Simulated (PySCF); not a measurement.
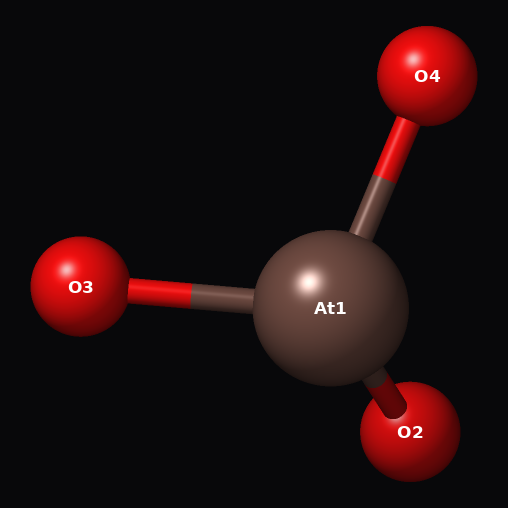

Atoms carry their numbers in the input. Charge −1, singlet. The geometry was computed by an optimisation with PBE0/def2-SVPD with core potentials.

What are the angles O2–At1–O3?

| angle | degrees |
| --- | --- |
| O2–At1–O3 | 107.4 |

The calculation behind this (4 atoms in its input) took 18 s (wall time) on 4 threads (processor not recorded).
